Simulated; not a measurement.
The Am⁸⁹⁺ ion in the configuration [He] 2s2 2p2 (high spin). Computed with the in-house radial solver: scalar-relativistic Kohn-Sham, r2SCAN, spin-polarised, spherical densities, finite nucleus.

```
Z 95
configuration [He] 2s2 2p2 3s0 3p0
relativity scalar-relativistic
functional r2scan,r2scan
spin polarised
nucleus finite rms 5.9048 fm
c 137.035999084
```

Wanted: the number of electrons inside radius r (solid) and the radial density 4πr²ρ (dashed).

The count levels off at 6 electrons. Half of them lie within 0.0358 bohr, 90 % within 0.0745 bohr and 99 % within 0.112 bohr. The radial density has a minimum at 0.0239 bohr, where the count stands at 2.1; this parts the shells that the density resolves.

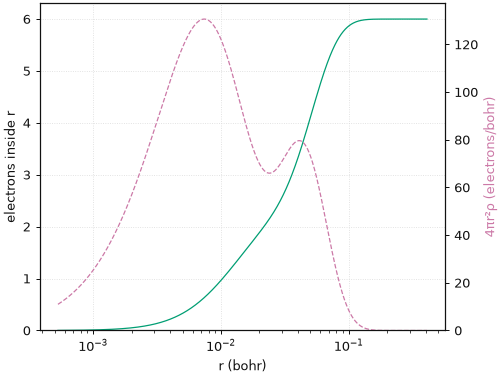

Time and hardware: the run behind this took 0.08 s of wall time on one thread (processor not recorded).
